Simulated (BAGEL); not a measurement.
**One shape, several levels: triplet BSiH2F3**

We compute a comparison of 4 runs (UHF/3-21G, ROHF/6-31G*, UHF/6-31G*, ROHF/cc-pVDZ) of triplet BSiH2F3. 

The calculation is run with BAGEL 1.2.2.

1 further run of the same task is left out (set aside as unsound or not needed).

## 1. The system as given

BSiH2F3 has 7 atoms, charge 0, and is taken as a triplet. As SMILES of the parent species, `B[Si](F)(F)F`. The shape is that of a PBE0-D4/def2-TZVP optimisation. That shape belongs to the parent species and isn't relaxed for this state.

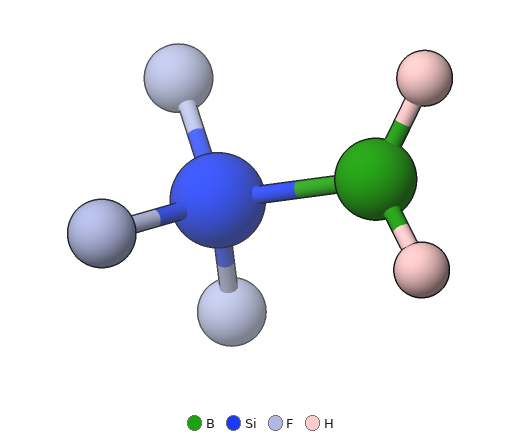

The structure, seen from a chosen angle (boron green, silicon blue, fluorine light blue, hydrogen pink).

## 2. A single-point energy at UHF/3-21G (density fitting with qzvpp-jkfit) (run 1)

The input, calc.json:

```json
{ "bagel": [

{
  "title": "molecule",
  "basis": "3-21g",
  "df_basis": "qzvpp-jkfit",
  "angstrom": true,
  "geometry": [
    { "atom": "B", "xyz": [    0.237400,   -1.164700,    0.329000 ] },
    { "atom": "Si", "xyz": [   -0.156000,    0.719000,   -0.229000 ] },
    { "atom": "F", "xyz": [    1.181800,    1.433300,   -0.682800 ] },
    { "atom": "F", "xyz": [   -1.171200,    0.842800,   -1.434800 ] },
    { "atom": "F", "xyz": [   -0.772300,    1.561500,    0.959800 ] },
    { "atom": "H", "xyz": [    0.858700,   -1.358200,    1.328400 ] },
    { "atom": "H", "xyz": [   -0.117200,   -2.101700,   -0.316200 ] }
  ]
},
{
  "title": "uhf",
  "nopen": 2
},
{
  "title": "print",
  "file": "orbitals.molden",
  "orbitals": true
}

]}
```

The run is started by

```bash
BAGEL_NUM_THREADS=1 BAGEL calc.json > calc.out
```

Log:

```text
* using 1 threads per process

  ===============================================================
  ===============================================================

  *** Geometry ***

  { "atom" : "B", "xyz" : [      0.448621,     -2.200964,      0.621720 ] },
  { "atom" : "Si", "xyz" : [     -0.294797,      1.358713,     -0.432747 ] },
  { "atom" : "F", "xyz" : [      2.233278,      2.708544,     -1.290305 ] },
  { "atom" : "F", "xyz" : [     -2.213247,      1.592661,     -2.711379 ] },
  { "atom" : "F", "xyz" : [     -1.459435,      2.950807,      1.813759 ] },
  { "atom" : "H", "xyz" : [      1.622708,     -2.566626,      2.510312 ] },
  { "atom" : "H", "xyz" : [     -0.221476,     -3.971637,     -0.597531 ] },

  Number of auxiliary basis functions:      470

  Since a DF basis is specified, we compute 2- and 3-index integrals:
    o Being stored without compression. Storage requirement is 0.011 GB

  Number of basis functions:       53
  Number of electrons      :       48

    * METHOD: MOLECULE                             0.27

  *** Open-shell HF ***

  === Nuclear Repulsion ===
   237.3236627750

      * DIIS with orbital gradients will be used.

  === UHF iteration (3-21g) ===
      0       -609.62182887          0.05656898           0.11
      1       -609.77457158          0.03326804           0.11
      2       -609.81286660          0.01851120           0.11
      3       -609.82937005          0.00093342           0.11
      4       -609.82964089          0.00031546           0.11
      5       -609.82968875          0.00015114           0.11
      6       -609.82970566          0.00006407           0.11
      7       -609.82970852          0.00002785           0.11
      8       -609.82970886          0.00001261           0.11
      9       -609.82970890          0.00000549           0.11
     10       -609.82970893          0.00000421           0.11
     11       -609.82970894          0.00000347           0.11
     12       -609.82970895          0.00000282           0.11
     13       -609.82970896          0.00000212           0.11
     14       -609.82970897          0.00000158           0.11
     15       -609.82970897          0.00000102           0.11
     16       -609.82970897          0.00000047           0.11
     17       -609.82970897          0.00000023           0.11
     18       -609.82970897          0.00000015           0.11
     19       -609.82970897          0.00000011           0.11
     20       -609.82970897          0.00000009           0.11
     21       -609.82970897          0.00000007           0.11
     22       -609.82970897          0.00000006           0.11
     23       -609.82970897          0.00000005           0.11
     24       -609.82970897          0.00000003           0.11
     25       -609.82970897          0.00000002           0.11
     26       -609.82970897          0.00000001           0.11
     27       -609.82970897          0.00000001           0.11
    * SCF iteration converged.

    * S^2 (UHF) is 2.0079

    * Permanent dipole moment:
           (   -0.020360,     0.276000,    -0.064885) a.u.

    * METHOD: UHF                                  3.22

    * METHOD: PRINT                                0.01

  ===============================================================
```

Wall time 3.9 s (1 thread of Arm Neoverse N1, shared host); peak memory 0.082 GiB.

## 3. The energy at ROHF/6-31G(d) (density fitting with qzvpp-jkfit, spherical functions) (run 2)

The input, input.json:

```json
{ "bagel": [

{
  "title": "molecule",
  "basis": "6-31gs.json",
  "df_basis": "qzvpp-jkfit",
  "angstrom": "true",
  "geometry": [
    { "atom": "B", "xyz": [       0.237400,      -1.164700,       0.329000 ] },
    { "atom": "Si", "xyz": [      -0.156000,       0.719000,      -0.229000 ] },
    { "atom": "F", "xyz": [       1.181800,       1.433300,      -0.682800 ] },
    { "atom": "F", "xyz": [      -1.171200,       0.842800,      -1.434800 ] },
    { "atom": "F", "xyz": [      -0.772300,       1.561500,       0.959800 ] },
    { "atom": "H", "xyz": [       0.858700,      -1.358200,       1.328400 ] },
    { "atom": "H", "xyz": [      -0.117200,      -2.101700,      -0.316200 ] }
  ]
},

{ "title": "rohf", "nopen": 2 },

{ "title": "print", "file": "orbitals.molden", "orbitals": "true" }

]}
```

The basis set 6-31G* is read from a file made from the Basis Set Exchange's data (not shown).

The run is started by

```bash
BAGEL_NUM_THREADS=1 BAGEL input.json > input.out
```

Log:

```text
* using 1 threads per process

  ===============================================================
  ===============================================================

  *** Geometry ***

  { "atom" : "B", "xyz" : [      0.448621,     -2.200964,      0.621720 ] },
  { "atom" : "Si", "xyz" : [     -0.294797,      1.358713,     -0.432747 ] },
  { "atom" : "F", "xyz" : [      2.233278,      2.708544,     -1.290305 ] },
  { "atom" : "F", "xyz" : [     -2.213247,      1.592661,     -2.711379 ] },
  { "atom" : "F", "xyz" : [     -1.459435,      2.950807,      1.813759 ] },
  { "atom" : "H", "xyz" : [      1.622708,     -2.566626,      2.510312 ] },
  { "atom" : "H", "xyz" : [     -0.221476,     -3.971637,     -0.597531 ] },

  Number of auxiliary basis functions:      470

  Since a DF basis is specified, we compute 2- and 3-index integrals:
    o Being stored without compression. Storage requirement is 0.023 GB

  Number of basis functions:       78
  Number of electrons      :       48

    * METHOD: MOLECULE                             0.36

  *** Open-shell HF ***

  === Nuclear Repulsion ===
   237.3236627750

      * DIIS with orbital gradients will be used.

  === ROHF iteration (6-31gs.json) ===
      0       -612.82297051          0.04841730           0.18
      1       -613.00198127          0.03118280           0.17
      2       -613.06671681          0.01893190           0.17
      3       -613.10553713          0.00147399           0.17
      4       -613.10630581          0.00066235           0.17
      5       -613.10653361          0.00027164           0.17
      6       -613.10659685          0.00005360           0.17
      7       -613.10662138          0.00002316           0.18
      8       -613.10662265          0.00001318           0.18
      9       -613.10662302          0.00000669           0.17
     10       -613.10662301          0.00000401           0.18
     11       -613.10662316          0.00000242           0.18
     12       -613.10662314          0.00000092           0.17
     13       -613.10662319          0.00000021           0.18
     14       -613.10662318          0.00000010           0.18
     15       -613.10662317          0.00000005           0.18
     16       -613.10662317          0.00000002           0.18
     17       -613.10662317          0.00000001           0.17
     18       -613.10662317          0.00000001           0.17
    * SCF iteration converged.

    * S^2 (ROHF) is 2.0000

    * Permanent dipole moment:
           (    0.001334,     0.124542,    -0.020937) a.u.

    * METHOD: ROHF                                 3.55

    * METHOD: PRINT                                0.03

  ===============================================================
```

Wall time 4.2 s (1 thread of Arm Neoverse N1, shared host); peak memory 0.11 GiB.

## 4. A single-point energy at UHF/6-31G(d) (density fitting with qzvpp-jkfit, spherical functions) (run 3)

The input, calc.json:

```json
{ "bagel" : [

{
  "title" : "molecule",
  "basis" : "6-31gs.json",
  "df_basis" : "qzvpp-jkfit",
  "angstrom" : "true",
  "geometry" : [
    { "atom" : "B", "xyz" : [       0.237400,      -1.164700,       0.329000 ] },
    { "atom" : "Si", "xyz" : [      -0.156000,       0.719000,      -0.229000 ] },
    { "atom" : "F", "xyz" : [       1.181800,       1.433300,      -0.682800 ] },
    { "atom" : "F", "xyz" : [      -1.171200,       0.842800,      -1.434800 ] },
    { "atom" : "F", "xyz" : [      -0.772300,       1.561500,       0.959800 ] },
    { "atom" : "H", "xyz" : [       0.858700,      -1.358200,       1.328400 ] },
    { "atom" : "H", "xyz" : [      -0.117200,      -2.101700,      -0.316200 ] }
  ]
},

{ "title" : "uhf", "nopen" : 2 },

{ "title" : "print", "file" : "orbitals.molden", "orbitals" : "true" }

]}
```

The basis set 6-31G* is read from a file made from the Basis Set Exchange's data (not shown).

The run is started by

```bash
BAGEL_NUM_THREADS=1 BAGEL calc.json > calc.out
```

Log:

```text
* using 1 threads per process

  ===============================================================
  ===============================================================

  *** Geometry ***

  { "atom" : "B", "xyz" : [      0.448621,     -2.200964,      0.621720 ] },
  { "atom" : "Si", "xyz" : [     -0.294797,      1.358713,     -0.432747 ] },
  { "atom" : "F", "xyz" : [      2.233278,      2.708544,     -1.290305 ] },
  { "atom" : "F", "xyz" : [     -2.213247,      1.592661,     -2.711379 ] },
  { "atom" : "F", "xyz" : [     -1.459435,      2.950807,      1.813759 ] },
  { "atom" : "H", "xyz" : [      1.622708,     -2.566626,      2.510312 ] },
  { "atom" : "H", "xyz" : [     -0.221476,     -3.971637,     -0.597531 ] },

  Number of auxiliary basis functions:      470

  Since a DF basis is specified, we compute 2- and 3-index integrals:
    o Being stored without compression. Storage requirement is 0.023 GB

  Number of basis functions:       78
  Number of electrons      :       48

    * METHOD: MOLECULE                             0.36

  *** Open-shell HF ***

  === Nuclear Repulsion ===
   237.3236627750

      * DIIS with orbital gradients will be used.

  === UHF iteration (6-31gs.json) ===
      0       -612.82297051          0.04841730           0.18
      1       -613.00576826          0.03103104           0.17
      2       -613.07024271          0.01879735           0.17
      3       -613.10828907          0.00130650           0.18
      4       -613.10902808          0.00061223           0.18
      5       -613.10922405          0.00029912           0.18
      6       -613.10931300          0.00006096           0.17
      7       -613.10931981          0.00002605           0.17
      8       -613.10932110          0.00001430           0.17
      9       -613.10932142          0.00000712           0.17
     10       -613.10932150          0.00000516           0.17
     11       -613.10932154          0.00000371           0.17
     12       -613.10932156          0.00000172           0.17
     13       -613.10932157          0.00000079           0.17
     14       -613.10932157          0.00000043           0.17
     15       -613.10932157          0.00000026           0.17
     16       -613.10932157          0.00000009           0.17
     17       -613.10932157          0.00000005           0.17
     18       -613.10932157          0.00000004           0.17
     19       -613.10932157          0.00000003           0.17
     20       -613.10932157          0.00000002           0.17
     21       -613.10932157          0.00000001           0.17
     22       -613.10932157          0.00000001           0.17
    * SCF iteration converged.

    * S^2 (UHF) is 2.0079

    * Permanent dipole moment:
           (    0.002995,     0.111495,    -0.018111) a.u.

    * METHOD: UHF                                  4.22

    * METHOD: PRINT                                0.03

  ===============================================================
```

Wall time 4.8 s (1 thread of Arm Neoverse N1, shared host); peak memory 0.11 GiB.

## 5. The energy at ROHF/cc-pVDZ (density fitting with qzvpp-jkfit) (run 4)

The input, input.json:

```json
{ "bagel" : [

{
  "title" : "molecule",
  "basis" : "cc-pvdz.json",
  "df_basis" : "qzvpp-jkfit",
  "angstrom" : true,
  "geometry" : [
    { "atom" : "B", "xyz" : [       0.237400,      -1.164700,       0.329000 ] },
    { "atom" : "Si", "xyz" : [      -0.156000,       0.719000,      -0.229000 ] },
    { "atom" : "F", "xyz" : [       1.181800,       1.433300,      -0.682800 ] },
    { "atom" : "F", "xyz" : [      -1.171200,       0.842800,      -1.434800 ] },
    { "atom" : "F", "xyz" : [      -0.772300,       1.561500,       0.959800 ] },
    { "atom" : "H", "xyz" : [       0.858700,      -1.358200,       1.328400 ] },
    { "atom" : "H", "xyz" : [      -0.117200,      -2.101700,      -0.316200 ] }
  ]
},

{
  "title" : "rohf",
  "nopen" : 2
},

{
  "title" : "print",
  "file" : "orbitals.molden",
  "orbitals" : true
}

]}
```

The basis set cc-pVDZ is read from a file made from the Basis Set Exchange's data (not shown).

The run is started by

```bash
BAGEL_NUM_THREADS=1 BAGEL input.json > input.out
```

Log:

```text
* using 1 threads per process

  ===============================================================
  ===============================================================

  *** Geometry ***

  { "atom" : "B", "xyz" : [      0.448621,     -2.200964,      0.621720 ] },
  { "atom" : "Si", "xyz" : [     -0.294797,      1.358713,     -0.432747 ] },
  { "atom" : "F", "xyz" : [      2.233278,      2.708544,     -1.290305 ] },
  { "atom" : "F", "xyz" : [     -2.213247,      1.592661,     -2.711379 ] },
  { "atom" : "F", "xyz" : [     -1.459435,      2.950807,      1.813759 ] },
  { "atom" : "H", "xyz" : [      1.622708,     -2.566626,      2.510312 ] },
  { "atom" : "H", "xyz" : [     -0.221476,     -3.971637,     -0.597531 ] },

  Number of auxiliary basis functions:      470

  Since a DF basis is specified, we compute 2- and 3-index integrals:
    o Being stored without compression. Storage requirement is 0.027 GB

  Number of basis functions:       84
  Number of electrons      :       48

    * METHOD: MOLECULE                             0.36

  *** Open-shell HF ***

  === Nuclear Repulsion ===
   237.3236627750

      * DIIS with orbital gradients will be used.

  === ROHF iteration (cc-pvdz.json) ===
      0       -612.84738737          0.03109985           0.19
      1       -613.01443635          0.02164284           0.19
      2       -613.07465543          0.01275830           0.19
      3       -613.11165961          0.00158885           0.19
      4       -613.11263592          0.00065130           0.19
      5       -613.11293539          0.00014265           0.19
      6       -613.11301467          0.00006067           0.19
      7       -613.11302217          0.00003782           0.19
      8       -613.11302432          0.00002297           0.19
      9       -613.11302511          0.00001416           0.19
     10       -613.11302561          0.00000790           0.19
     11       -613.11302560          0.00000252           0.19
     12       -613.11302559          0.00000102           0.19
     13       -613.11302557          0.00000051           0.19
     14       -613.11302558          0.00000028           0.19
     15       -613.11302558          0.00000016           0.19
     16       -613.11302559          0.00000008           0.19
     17       -613.11302559          0.00000006           0.19
     18       -613.11302559          0.00000004           0.19
     19       -613.11302559          0.00000002           0.19
     20       -613.11302559          0.00000001           0.19
     21       -613.11302559          0.00000001           0.19
    * SCF iteration converged.

    * S^2 (ROHF) is 2.0000

    * Permanent dipole moment:
           (   -0.031965,     0.238370,    -0.061746) a.u.

    * METHOD: ROHF                                 4.45

    * METHOD: PRINT                                0.04

  ===============================================================
```

Run time: 5.1 s. Hardware: 1 thread of Arm Neoverse N1, shared host; peak memory 0.11 GiB.

## 6. Overview of the runs

```
run                                                                level  energy (Eh)  dipole moment (D)   ⟨S²⟩  wall time
  1                         UHF/3-21G (density fitting with qzvpp-jkfit)  -609.829709               0.72  2.008      3.9 s
  2  ROHF/6-31G* (density fitting with qzvpp-jkfit, spherical functions)  -613.106623               0.32  2.000      4.2 s
  3   UHF/6-31G* (density fitting with qzvpp-jkfit, spherical functions)  -613.109322               0.29  2.008      4.8 s
  4                      ROHF/cc-pVDZ (density fitting with qzvpp-jkfit)  -613.113026               0.63  2.000      5.1 s
```

## 7. Outcome

| quantity | value |
| --- | --- |
| run 4: total energy | -613.11303 Eh |
| run 4: dipole moment | 0.63 D |
| run 4: ⟨S²⟩ | 2.000 |

**Reading.** The dipole moment (its size) runs from 0.29 D (UHF/6-31G*) to 0.72 D (UHF/3-21G). All runs together took 18 s, the longest 5.1 s.
